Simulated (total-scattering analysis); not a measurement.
# Who sits next to whom in amorphous Al₂O₃?

Amorphous Al₂O₃ at 300 K, in a periodic box of 65 atoms; ab initio molecular dynamics, DFT, PBE, plane waves, PAW, Langevin thermostat, no spin, fixed volume, run in the unnamed code. The density is 3.05 g/cm³, the mean pressure −0.9 GPa. All curves are averages over 1.7 ps. Such a short run of a small cell gives bond lengths well, but not slow rearrangements or the number of rare bonds. How it was made: atoms packed at random with minimum distances, then run at 3200, 1980 and 1060 K in turn at this level with a cheaper basis. A quench of picoseconds leaves more of the melt's disorder than a real glass has.

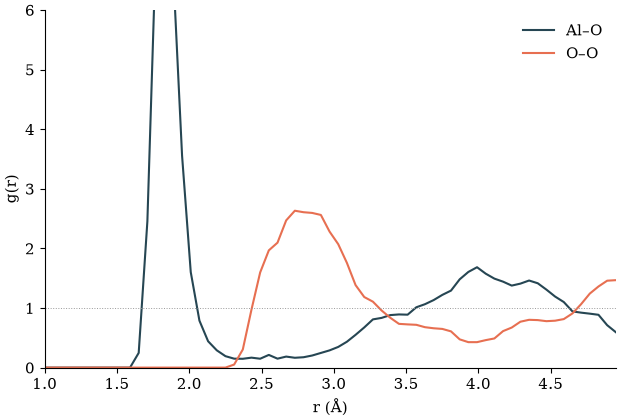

The first peak of Al–O runs out of the frame, up to g = 9.3. The Al–O curve has its first peak at 1.82 Å and its first minimum at 2.40 Å. Counting up to there gives 4.66 O atoms around each Al. The count from the other side follows from the composition: 4.66 × 0.400/0.600 = 3.11 Al around each O. g(r) doesn't fall to zero there (it stays at 0.15), so the count depends somewhat on where the shell is taken to end. Al–Al is left out. O–O pairs mostly aren't bonded: their first peak is the distance between second neighbours. Where g is still large at the end of a shell, the count depends much on where that end is set.

| pair a–b | first peak (Å) | end of the first shell (Å) | g there | b around a | a around b |
| --- | --- | --- | --- | --- | --- |
| Al–O | 1.82 | 2.40 | 0.15 | 4.66 | 3.11 |
| O–O | 2.75 | 4.00 | 0.44 | 13.46 | 13.46 |

Unless a measurement is named, the values are calculated.

The run (unnamed code, dynamics of 1500 steps, PBE, Al2O3, 65 atoms, k-mesh 1×1×1, cutoff 420 eV) took 4.8 min on 1 × NVIDIA GB200 (shared by up to 3 runs) with 16 threads of Arm Neoverse V2, shared host.
